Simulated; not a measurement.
## Run report: SnH$_{4}$ClF, molecular dynamics (part 1 of 3)

- system: SnH$_{4}$ClF
- method: RKS BHLYP/def2-SVP

It belongs to a series of runs on one base structure; here: dynamics from the highest image of the converged band. Figures and captions count atoms from 1; the log counts them from 0 in places.

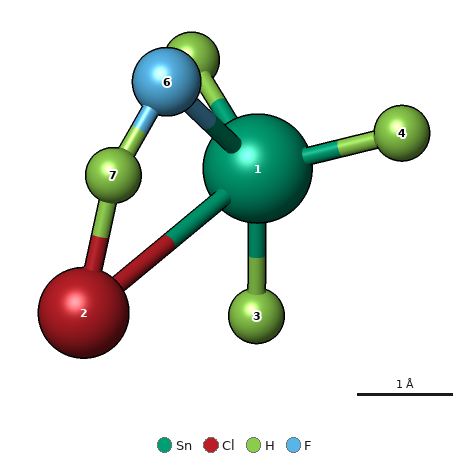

**Figure 1.** The input geometry (ball-and-stick view, seen at a tilt; atoms are numbered from 1 in the order of the input). Sticks mark near contacts. Bond lengths as drawn: Cl–H 1.50 Å, Cl–Sn 2.92 Å, F–H 1.17 Å, F–Sn 2.12 Å and H–Sn 1.70 Å.

## The input
```yaml
crystal:
  periodic: [false, false, false]
  atoms:
    - { symbol: Sn, position_ang: [-0.22649, 0.0, -0.227727] }
    - { symbol: Cl, position_ang: [-0.026698, 1.0e-06, 2.687976] }
    - { symbol: H, position_ang: [1.441766, 0.0, 0.073246] }
    - { symbol: H, position_ang: [-0.721923, 1.448099, -0.958326] }
    - { symbol: H, position_ang: [-0.721924, -1.448099, -0.958326] }
    - { symbol: F, position_ang: [-1.971339, -1.0e-06, 0.985145] }
    - { symbol: H, position_ang: [-1.346393, 0.0, 1.971611] }
basis:
  gaussian: { orbitals: def2-SVP }
hamiltonian:
  xc: { name: BHLYP }
md:
  timestep: 0.5
  n_steps: 200
  ensemble: nve
  temperature: 100.0
  initial_velocities: maxwell_boltzmann
  seed: 10096
```

Command:
```bash
dft run input.yaml --threads 1 --pin off --max-ram 2048MiB --backend cpu --events-out ev --progress --plain --runs-dir out
```

## Output
```
Engine: dft, aarch64-unknown-linux-gnu
Functional definition: BHLYP
  parameter a = 0.5
  exchange = (1 - a)*b88_x + a*exact_x
  correlation = lyp_c
901 factors; integrals over basis functions are off by at most 3.8e-4 eV
mean field evaluation 1: about -21125.0627 eV, gradient 2.8e1 eV
mean field evaluation 2: about -21124.9597 eV, gradient 3.2e1 eV
mean field evaluation 4: about -21126.4433 eV, gradient 6.5e-1 eV
mean field evaluation 8: about -21126.4954 eV, gradient 2.4e-2 eV
mean field evaluation 16: about -21126.4954 eV, gradient 5.7e-5 eV
mean field -21126.49543924 eV, -776.3843873392 hartree, gradient 5.7e-5 eV, S^2 0.000000; 0 other end points of the search recorded, 0 dependent functions left out
the calculation of the forces begins
reference -21126.49560373 eV, -776.3843933839 hartree; 26, 26 occupied and 52, 52 virtual orbitals, 901 factors
md step     0: t =     0.00 fs  T =   100.0 K  F+E_penalty+E_count = -21126.49543924 eV  E_kin = 0.064630 eV  conserved = -21126.43080924 eV  (27 SCF iters)
these checks for a lower state are left out or cut short: starts, cluster_reference, orbital_swaps, neighbouring_geometries, increment
901 factors; integrals over basis functions are off by at most 3.7e-4 eV
mean field -21126.49450462 eV, -776.3843529923 hartree, gradient 1.4e-5 eV, S^2 0.000000; 0 other end points of the search recorded, 0 dependent functions left out
the calculation of the forces begins
reference -21126.49466915 eV, -776.3843590389 hartree; 26, 26 occupied and 52, 52 virtual orbitals, 901 factors
md step     1: t =     0.50 fs  T =    98.6 K  F+E_penalty+E_count = -21126.49450462 eV  E_kin = 0.063703 eV  conserved = -21126.43080124 eV  (24 SCF iters)
[... from here on the SCF iterations and repeated set-up lines of each step are left out, up to the last step ...]
md step     2: t =     1.00 fs  T =    94.6 K  F+E_penalty+E_count = -21126.49191405 eV  E_kin = 0.061134 eV  conserved = -21126.43078011 eV  (24 SCF iters)
md step     3: t =     1.50 fs  T =    88.6 K  F+E_penalty+E_count = -21126.48799511 eV  E_kin = 0.057245 eV  conserved = -21126.43075006 eV  (24 SCF iters)
md step     4: t =     2.00 fs  T =    81.2 K  F+E_penalty+E_count = -21126.48322387 eV  E_kin = 0.052509 eV  conserved = -21126.43071507 eV  (24 SCF iters)
md step     5: t =     2.50 fs  T =    73.5 K  F+E_penalty+E_count = -21126.47815860 eV  E_kin = 0.047479 eV  conserved = -21126.43067957 eV  (25 SCF iters)
md step     6: t =     3.00 fs  T =    66.1 K  F+E_penalty+E_count = -21126.47336785 eV  E_kin = 0.042720 eV  conserved = -21126.43064780 eV  (24 SCF iters)
md step     7: t =     3.50 fs  T =    59.9 K  F+E_penalty+E_count = -21126.46936272 eV  E_kin = 0.038739 eV  conserved = -21126.43062327 eV  (24 SCF iters)
md step     8: t =     4.00 fs  T =    55.6 K  F+E_penalty+E_count = -21126.46654004 eV  E_kin = 0.035932 eV  conserved = -21126.43060849 eV  (24 SCF iters)
md step     9: t =     4.50 fs  T =    53.4 K  F+E_penalty+E_count = -21126.46514096 eV  E_kin = 0.034536 eV  conserved = -21126.43060493 eV  (24 SCF iters)
md step    10: t =     5.00 fs  T =    53.6 K  F+E_penalty+E_count = -21126.46522744 eV  E_kin = 0.034615 eV  conserved = -21126.43061285 eV  (24 SCF iters)
md step    11: t =     5.50 fs  T =    55.8 K  F+E_penalty+E_count = -21126.46667841 eV  E_kin = 0.036047 eV  conserved = -21126.43063124 eV  (25 SCF iters)
md step    12: t =     6.00 fs  T =    59.6 K  F+E_penalty+E_count = -21126.46920592 eV  E_kin = 0.038548 eV  conserved = -21126.43065796 eV  (25 SCF iters)
md step    13: t =     6.50 fs  T =    64.5 K  F+E_penalty+E_count = -21126.47239011 eV  E_kin = 0.041700 eV  conserved = -21126.43068988 eV  (25 SCF iters)
md step    14: t =     7.00 fs  T =    69.6 K  F+E_penalty+E_count = -21126.47573059 eV  E_kin = 0.045008 eV  conserved = -21126.43072288 eV  (24 SCF iters)
md step    15: t =     7.50 fs  T =    74.2 K  F+E_penalty+E_count = -21126.47871082 eV  E_kin = 0.047958 eV  conserved = -21126.43075262 eV  (24 SCF iters)
md step    16: t =     8.00 fs  T =    77.5 K  F+E_penalty+E_count = -21126.48086849 eV  E_kin = 0.050094 eV  conserved = -21126.43077476 eV  (24 SCF iters)
md step    17: t =     8.50 fs  T =    79.0 K  F+E_penalty+E_count = -21126.48186425 eV  E_kin = 0.051079 eV  conserved = -21126.43078565 eV  (24 SCF iters)
md step    18: t =     9.00 fs  T =    78.5 K  F+E_penalty+E_count = -21126.48153877 eV  E_kin = 0.050756 eV  conserved = -21126.43078286 eV  (24 SCF iters)
md step    19: t =     9.50 fs  T =    76.1 K  F+E_penalty+E_count = -21126.47994833 eV  E_kin = 0.049182 eV  conserved = -21126.43076609 eV  (24 SCF iters)
md step    20: t =    10.00 fs  T =    72.2 K  F+E_penalty+E_count = -21126.47736899 eV  E_kin = 0.046632 eV  conserved = -21126.43073726 eV  (24 SCF iters)
md step    21: t =    10.50 fs  T =    67.4 K  F+E_penalty+E_count = -21126.47426501 eV  E_kin = 0.043564 eV  conserved = -21126.43070053 eV  (24 SCF iters)
md step    22: t =    11.00 fs  T =    62.8 K  F+E_penalty+E_count = -21126.47122226 eV  E_kin = 0.040560 eV  conserved = -21126.43066181 eV  (25 SCF iters)
md step    23: t =    11.50 fs  T =    59.1 K  F+E_penalty+E_count = -21126.46885500 eV  E_kin = 0.038227 eV  conserved = -21126.43062807 eV  (24 SCF iters)
md step    24: t =    12.00 fs  T =    57.4 K  F+E_penalty+E_count = -21126.46770010 eV  E_kin = 0.037095 eV  conserved = -21126.43060489 eV  (24 SCF iters)
md step    25: t =    12.50 fs  T =    58.1 K  F+E_penalty+E_count = -21126.46812275 eV  E_kin = 0.037526 eV  conserved = -21126.43059695 eV  (24 SCF iters)
md step    26: t =    13.00 fs  T =    61.3 K  F+E_penalty+E_count = -21126.47024772 eV  E_kin = 0.039642 eV  conserved = -21126.43060573 eV  (24 SCF iters)
md step    27: t =    13.50 fs  T =    67.0 K  F+E_penalty+E_count = -21126.47393568 eV  E_kin = 0.043306 eV  conserved = -21126.43062947 eV  (24 SCF iters)
md step    28: t =    14.00 fs  T =    74.5 K  F+E_penalty+E_count = -21126.47880852 eV  E_kin = 0.048144 eV  conserved = -21126.43066404 eV  (24 SCF iters)
md step    29: t =    14.50 fs  T =    83.0 K  F+E_penalty+E_count = -21126.48431686 eV  E_kin = 0.053614 eV  conserved = -21126.43070320 eV  (25 SCF iters)
md step    30: t =    15.00 fs  T =    91.4 K  F+E_penalty+E_count = -21126.48983732 eV  E_kin = 0.059097 eV  conserved = -21126.43074029 eV  (24 SCF iters)
md step    31: t =    15.50 fs  T =    99.0 K  F+E_penalty+E_count = -21126.49477753 eV  E_kin = 0.064008 eV  conserved = -21126.43076924 eV  (24 SCF iters)
md step    32: t =    16.00 fs  T =   105.0 K  F+E_penalty+E_count = -21126.49867024 eV  E_kin = 0.067884 eV  conserved = -21126.43078601 eV  (24 SCF iters)
md step    33: t =    16.50 fs  T =   109.0 K  F+E_penalty+E_count = -21126.50123926 eV  E_kin = 0.070451 eV  conserved = -21126.43078871 eV  (24 SCF iters)
md step    34: t =    17.00 fs  T =   110.9 K  F+E_penalty+E_count = -21126.50243028 eV  E_kin = 0.071652 eV  conserved = -21126.43077781 eV  (25 SCF iters)
md step    35: t =    17.50 fs  T =   110.9 K  F+E_penalty+E_count = -21126.50240487 eV  E_kin = 0.071649 eV  conserved = -21126.43075556 eV  (25 SCF iters)
md step    36: t =    18.00 fs  T =   109.5 K  F+E_penalty+E_count = -21126.50150443 eV  E_kin = 0.070778 eV  conserved = -21126.43072600 eV  (24 SCF iters)
md step    37: t =    18.50 fs  T =   107.5 K  F+E_penalty+E_count = -21126.50019131 eV  E_kin = 0.069498 eV  conserved = -21126.43069332 eV  (24 SCF iters)
md step    38: t =    19.00 fs  T =   105.7 K  F+E_penalty+E_count = -21126.49898095 eV  E_kin = 0.068319 eV  conserved = -21126.43066168 eV  (25 SCF iters)
md step    39: t =    19.50 fs  T =   104.8 K  F+E_penalty+E_count = -21126.49837380 eV  E_kin = 0.067739 eV  conserved = -21126.43063507 eV  (25 SCF iters)
md step    40: t =    20.00 fs  T =   105.5 K  F+E_penalty+E_count = -21126.49879430 eV  E_kin = 0.068178 eV  conserved = -21126.43061626 eV  (24 SCF iters)
md step    41: t =    20.50 fs  T =   108.2 K  F+E_penalty+E_count = -21126.50054468 eV  E_kin = 0.069938 eV  conserved = -21126.43060706 eV  (24 SCF iters)
md step    42: t =    21.00 fs  T =   113.2 K  F+E_penalty+E_count = -21126.50377487 eV  E_kin = 0.073167 eV  conserved = -21126.43060822 eV  (24 SCF iters)
md step    43: t =    21.50 fs  T =   120.5 K  F+E_penalty+E_count = -21126.50846961 eV  E_kin = 0.077850 eV  conserved = -21126.43061946 eV  (25 SCF iters)
md step    44: t =    22.00 fs  T =   129.7 K  F+E_penalty+E_count = -21126.51445189 eV  E_kin = 0.083812 eV  conserved = -21126.43063971 eV  (23 SCF iters)
md step    45: t =    22.50 fs  T =   140.4 K  F+E_penalty+E_count = -21126.52140088 eV  E_kin = 0.090734 eV  conserved = -21126.43066703 eV  (24 SCF iters)
md step    46: t =    23.00 fs  T =   151.9 K  F+E_penalty+E_count = -21126.52888326 eV  E_kin = 0.098184 eV  conserved = -21126.43069894 eV  (24 SCF iters)
md step    47: t =    23.50 fs  T =   163.5 K  F+E_penalty+E_count = -21126.53639538 eV  E_kin = 0.105664 eV  conserved = -21126.43073179 eV  (24 SCF iters)
md step    48: t =    24.00 fs  T =   174.3 K  F+E_penalty+E_count = -21126.54341790 eV  E_kin = 0.112656 eV  conserved = -21126.43076202 eV  (24 SCF iters)
md step    49: t =    24.50 fs  T =   183.6 K  F+E_penalty+E_count = -21126.54947641 eV  E_kin = 0.118691 eV  conserved = -21126.43078549 eV  (24 SCF iters)
md step    50: t =    25.00 fs  T =   190.9 K  F+E_penalty+E_count = -21126.55420670 eV  E_kin = 0.123408 eV  conserved = -21126.43079838 eV  (24 SCF iters)
md step    51: t =    25.50 fs  T =   195.9 K  F+E_penalty+E_count = -21126.55741455 eV  E_kin = 0.126617 eV  conserved = -21126.43079778 eV  (24 SCF iters)
md step    52: t =    26.00 fs  T =   198.6 K  F+E_penalty+E_count = -21126.55911981 eV  E_kin = 0.128337 eV  conserved = -21126.43078260 eV  (24 SCF iters)
md step    53: t =    26.50 fs  T =   199.3 K  F+E_penalty+E_count = -21126.55957250 eV  E_kin = 0.128819 eV  conserved = -21126.43075399 eV  (23 SCF iters)
md step    54: t =    27.00 fs  T =   198.9 K  F+E_penalty+E_count = -21126.55923270 eV  E_kin = 0.128517 eV  conserved = -21126.43071570 eV  (24 SCF iters)
md step    55: t =    27.50 fs  T =   198.1 K  F+E_penalty+E_count = -21126.55871116 eV  E_kin = 0.128038 eV  conserved = -21126.43067344 eV  (24 SCF iters)
md step    56: t =    28.00 fs  T =   198.1 K  F+E_penalty+E_count = -21126.55867822 eV  E_kin = 0.128044 eV  conserved = -21126.43063433 eV  (24 SCF iters)
md step    57: t =    28.50 fs  T =   199.8 K  F+E_penalty+E_count = -21126.55975424 eV  E_kin = 0.129149 eV  conserved = -21126.43060487 eV  (24 SCF iters)
md step    58: t =    29.00 fs  T =   204.0 K  F+E_penalty+E_count = -21126.56240521 eV  E_kin = 0.131815 eV  conserved = -21126.43059024 eV  (24 SCF iters)
md step    59: t =    29.50 fs  T =   210.8 K  F+E_penalty+E_count = -21126.56686255 eV  E_kin = 0.136270 eV  conserved = -21126.43059284 eV  (24 SCF iters)
md step    60: t =    30.00 fs  T =   220.4 K  F+E_penalty+E_count = -21126.57308546 eV  E_kin = 0.142474 eV  conserved = -21126.43061188 eV  (25 SCF iters)
md step    61: t =    30.50 fs  T =   232.3 K  F+E_penalty+E_count = -21126.58077276 eV  E_kin = 0.150129 eV  conserved = -21126.43064356 eV  (23 SCF iters)
md step    62: t =    31.00 fs  T =   245.6 K  F+E_penalty+E_count = -21126.58942125 eV  E_kin = 0.158739 eV  conserved = -21126.43068224 eV  (25 SCF iters)
md step    63: t =    31.50 fs  T =   259.5 K  F+E_penalty+E_count = -21126.59841626 eV  E_kin = 0.167695 eV  conserved = -21126.43072101 eV  (25 SCF iters)
md step    64: t =    32.00 fs  T =   272.9 K  F+E_penalty+E_count = -21126.60713829 eV  E_kin = 0.176385 eV  conserved = -21126.43075363 eV  (26 SCF iters)
md step    65: t =    32.50 fs  T =   285.1 K  F+E_penalty+E_count = -21126.61506404 eV  E_kin = 0.184289 eV  conserved = -21126.43077496 eV  (24 SCF iters)
md step    66: t =    33.00 fs  T =   295.6 K  F+E_penalty+E_count = -21126.62184807 eV  E_kin = 0.191066 eV  conserved = -21126.43078189 eV  (24 SCF iters)
md step    67: t =    33.50 fs  T =   304.2 K  F+E_penalty+E_count = -21126.62737345 eV  E_kin = 0.196600 eV  conserved = -21126.43077351 eV  (25 SCF iters)
md step    68: t =    34.00 fs  T =   311.0 K  F+E_penalty+E_count = -21126.63176726 eV  E_kin = 0.201016 eV  conserved = -21126.43075116 eV  (25 SCF iters)
md step    69: t =    34.50 fs  T =   316.7 K  F+E_penalty+E_count = -21126.63538026 eV  E_kin = 0.204662 eV  conserved = -21126.43071818 eV  (25 SCF iters)
md step    70: t =    35.00 fs  T =   321.9 K  F+E_penalty+E_count = -21126.63873407 eV  E_kin = 0.208055 eV  conserved = -21126.43067952 eV  (25 SCF iters)
md step    71: t =    35.50 fs  T =   327.7 K  F+E_penalty+E_count = -21126.64244230 eV  E_kin = 0.211801 eV  conserved = -21126.43064098 eV  (25 SCF iters)
md step    72: t =    36.00 fs  T =   335.0 K  F+E_penalty+E_count = -21126.64711663 eV  E_kin = 0.216508 eV  conserved = -21126.43060860 eV  (24 SCF iters)
md step    73: t =    36.50 fs  T =   344.6 K  F+E_penalty+E_count = -21126.65327139 eV  E_kin = 0.222684 eV  conserved = -21126.43058735 eV  (24 SCF iters)
md step    74: t =    37.00 fs  T =   356.9 K  F+E_penalty+E_count = -21126.66124450 eV  E_kin = 0.230664 eV  conserved = -21126.43058011 eV  (23 SCF iters)
md step    75: t =    37.50 fs  T =   372.2 K  F+E_penalty+E_count = -21126.67115009 eV  E_kin = 0.240562 eV  conserved = -21126.43058763 eV  (24 SCF iters)
md step    76: t =    38.00 fs  T =   390.3 K  F+E_penalty+E_count = -21126.68286979 eV  E_kin = 0.252262 eV  conserved = -21126.43060784 eV  (24 SCF iters)
md step    77: t =    38.50 fs  T =   410.7 K  F+E_penalty+E_count = -21126.69608381 eV  E_kin = 0.265447 eV  conserved = -21126.43063701 eV  (23 SCF iters)
md step    78: t =    39.00 fs  T =   432.7 K  F+E_penalty+E_count = -21126.71032978 eV  E_kin = 0.279659 eV  conserved = -21126.43067061 eV  (24 SCF iters)
md step    79: t =    39.50 fs  T =   455.5 K  F+E_penalty+E_count = -21126.72507490 eV  E_kin = 0.294371 eV  conserved = -21126.43070424 eV  (24 SCF iters)
md step    80: t =    40.00 fs  T =   478.2 K  F+E_penalty+E_count = -21126.73978691 eV  E_kin = 0.309053 eV  conserved = -21126.43073395 eV  (24 SCF iters)
md step    81: t =    40.50 fs  T =   500.1 K  F+E_penalty+E_count = -21126.75399508 eV  E_kin = 0.323238 eV  conserved = -21126.43075721 eV  (24 SCF iters)
md step    82: t =    41.00 fs  T =   520.8 K  F+E_penalty+E_count = -21126.76733455 eV  E_kin = 0.336563 eV  conserved = -21126.43077203 eV  (24 SCF iters)
md step    83: t =    41.50 fs  T =   539.7 K  F+E_penalty+E_count = -21126.77957611 eV  E_kin = 0.348799 eV  conserved = -21126.43077736 eV  (24 SCF iters)
md step    84: t =    42.00 fs  T =   556.8 K  F+E_penalty+E_count = -21126.79064121 eV  E_kin = 0.359868 eV  conserved = -21126.43077322 eV  (25 SCF iters)
md step    85: t =    42.50 fs  T =   572.2 K  F+E_penalty+E_count = -21126.80060328 eV  E_kin = 0.369843 eV  conserved = -21126.43076016 eV  (24 SCF iters)
md step    86: t =    43.00 fs  T =   586.3 K  F+E_penalty+E_count = -21126.80967872 eV  E_kin = 0.378939 eV  conserved = -21126.43073929 eV  (26 SCF iters)
md step    87: t =    43.50 fs  T =   599.6 K  F+E_penalty+E_count = -21126.81820852 eV  E_kin = 0.387496 eV  conserved = -21126.43071243 eV  (25 SCF iters)
md step    88: t =    44.00 fs  T =   612.6 K  F+E_penalty+E_count = -21126.82663102 eV  E_kin = 0.395949 eV  conserved = -21126.43068164 eV  (24 SCF iters)
md step    89: t =    44.50 fs  T =   626.3 K  F+E_penalty+E_count = -21126.83544633 eV  E_kin = 0.404796 eV  conserved = -21126.43064989 eV  (25 SCF iters)
md step    90: t =    45.00 fs  T =   641.4 K  F+E_penalty+E_count = -21126.84516688 eV  E_kin = 0.414545 eV  conserved = -21126.43062158 eV  (24 SCF iters)
md step    91: t =    45.50 fs  T =   658.6 K  F+E_penalty+E_count = -21126.85624827 eV  E_kin = 0.425646 eV  conserved = -21126.43060219 eV  (25 SCF iters)
md step    92: t =    46.00 fs  T =   678.3 K  F+E_penalty+E_count = -21126.86900154 eV  E_kin = 0.438404 eV  conserved = -21126.43059762 eV  (24 SCF iters)
md step    93: t =    46.50 fs  T =   700.7 K  F+E_penalty+E_count = -21126.88350082 eV  E_kin = 0.452889 eV  conserved = -21126.43061210 eV  (25 SCF iters)
md step    94: t =    47.00 fs  T =   725.5 K  F+E_penalty+E_count = -21126.89951862 eV  E_kin = 0.468873 eV  conserved = -21126.43064564 eV  (24 SCF iters)
md step    95: t =    47.50 fs  T =   751.7 K  F+E_penalty+E_count = -21126.91652761 eV  E_kin = 0.485835 eV  conserved = -21126.43069229 eV  (24 SCF iters)
md step    96: t =    48.00 fs  T =   778.4 K  F+E_penalty+E_count = -21126.93379261 eV  E_kin = 0.503051 eV  conserved = -21126.43074172 eV  (24 SCF iters)
md step    97: t =    48.50 fs  T =   804.2 K  F+E_penalty+E_count = -21126.95053590 eV  E_kin = 0.519754 eV  conserved = -21126.43078162 eV  (23 SCF iters)
md step    98: t =    49.00 fs  T =   828.3 K  F+E_penalty+E_count = -21126.96612833 eV  E_kin = 0.535326 eV  conserved = -21126.43080242 eV  (24 SCF iters)
md step    99: t =    49.50 fs  T =   850.1 K  F+E_penalty+E_count = -21126.98023859 eV  E_kin = 0.549438 eV  conserved = -21126.43080027 eV  (24 SCF iters)
md step   100: t =    50.00 fs  T =   869.7 K  F+E_penalty+E_count = -21126.99289427 eV  E_kin = 0.562116 eV  conserved = -21126.43077789 eV  (23 SCF iters)
md step   101: t =    50.50 fs  T =   887.7 K  F+E_penalty+E_count = -21127.00444194 eV  E_kin = 0.573699 eV  conserved = -21126.43074271 eV  (24 SCF iters)
md step   102: t =    51.00 fs  T =   904.7 K  F+E_penalty+E_count = -21127.01543156 eV  E_kin = 0.584727 eV  conserved = -21126.43070439 eV  (25 SCF iters)
md step   103: t =    51.50 fs  T =   921.9 K  F+E_penalty+E_count = -21127.02646847 eV  E_kin = 0.595797 eV  conserved = -21126.43067122 eV  (25 SCF iters)
md step   104: t =    52.00 fs  T =   939.9 K  F+E_penalty+E_count = -21127.03808229 eV  E_kin = 0.607434 eV  conserved = -21126.43064818 eV  (25 SCF iters)
md step   105: t =    52.50 fs  T =   959.3 K  F+E_penalty+E_count = -21127.05064792 eV  E_kin = 0.620012 eV  conserved = -21126.43063591 eV  (24 SCF iters)
md step   106: t =    53.00 fs  T =   980.6 K  F+E_penalty+E_count = -21127.06437467 eV  E_kin = 0.633743 eV  conserved = -21126.43063123 eV  (25 SCF iters)
md step   107: t =    53.50 fs  T =  1003.8 K  F+E_penalty+E_count = -21127.07935396 eV  E_kin = 0.648724 eV  conserved = -21126.43062947 eV  (25 SCF iters)
md step   108: t =    54.00 fs  T =  1028.9 K  F+E_penalty+E_count = -21127.09563006 eV  E_kin = 0.665002 eV  conserved = -21126.43062765 eV  (24 SCF iters)
```

Cost: the BHLYP/def2-SVP dynamics run behind this (7 atoms in its input) took 9.3 min (wall time) on one thread of Arm Neoverse V2, with a peak memory of 0.16 GiB. The host was shared, so the time is rough. The program was a development build.
